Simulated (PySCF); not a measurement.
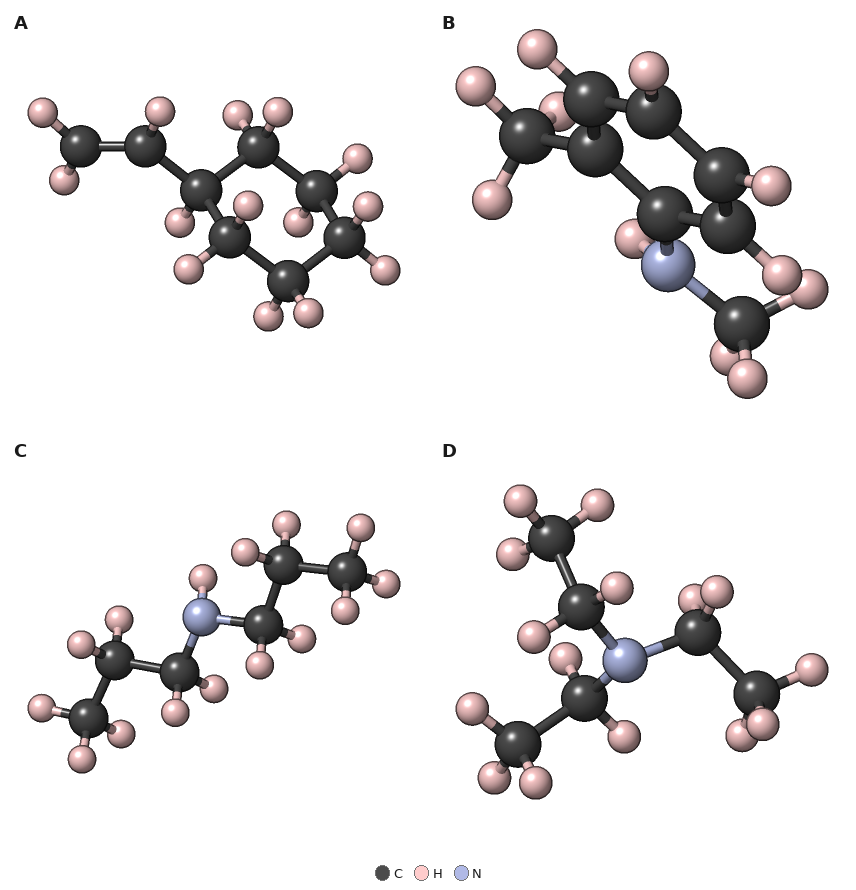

The picture comes from a calculation with PySCF.

```xyz
22
charge 0, multiplicity 1
C     3.7358   -0.2346    0.6156
C     2.4933   -0.3725   -0.2479
C     1.2024   -0.1256    0.5142
N     0.0482   -0.2221   -0.3457
C    -1.2148    0.0026    0.3137
C    -2.3821   -0.1215   -0.6511
C    -3.7282    0.1580   -0.0043
H     3.7202   -0.9424    1.4600
H     3.8180    0.7795    1.0387
H     4.6526   -0.4274    0.0387
H     2.5309    0.3282   -1.0982
H     2.4603   -1.3849   -0.6906
H     1.1537   -0.8171    1.3889
H     1.2260    0.8920    0.9460
H     0.0386   -1.1308   -0.8061
H    -1.2038    1.0227    0.7399
H    -1.3816   -0.6789    1.1817
H    -2.2060    0.5654   -1.4952
H    -2.3827   -1.1389   -1.0835
H    -3.7710    1.1809    0.4031
H    -4.5524    0.0547   -0.7257
H    -3.9274   -0.5355    0.8285
```

Which panel shows the molecule in this file?

Answer. C. The file holds C6H15N, `CCCNCCC`.

Cost: 4 timed runs behind this (inputs of 20 to 22 atoms) needed 70 s to 5.8 min of wall time each, on one thread (processor not recorded).
